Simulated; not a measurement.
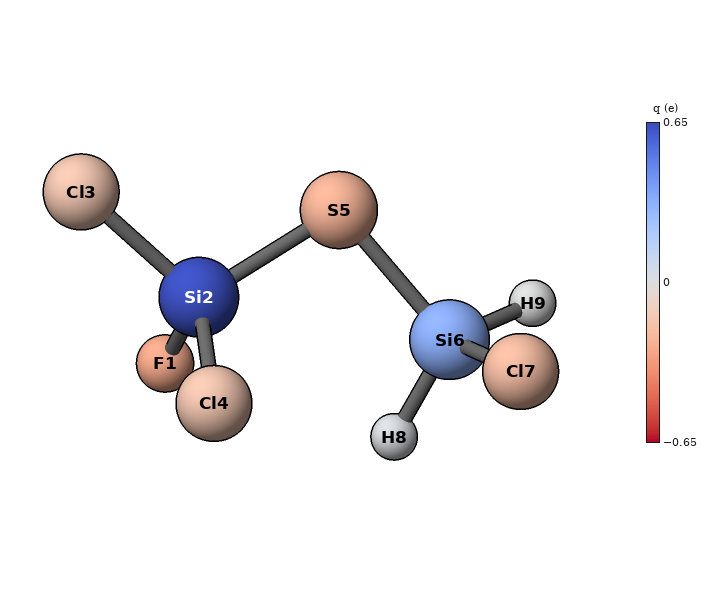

Atoms are coloured by their Mulliken charges. The geometry was computed by an optimisation with PBE0-D4/def2-TZVP. No frequency run is at hand to confirm it as a minimum. Method: RKS ωB97M-V/def2-TZVPP.

List the Mulliken charges.

| atom | value (e) |
| --- | --- |
| F1 | −0.26 |
| Si2 | 0.62 |
| Cl3 | −0.14 |
| Cl4 | −0.14 |
| S5 | −0.22 |
| Si6 | 0.31 |
| Cl7 | −0.18 |
| H8 | 0.02 |
| H9 | 0.00 |

Mulliken values depend strongly on the basis set and can even reverse the polarity of a bond.

Time and hardware: the wB97M-V/def2-TZVPP single point behind this took 10 s of wall time on one NVIDIA H100 GPU, with 2 threads of AMD EPYC 7R13. Shared host and GPU; development build.
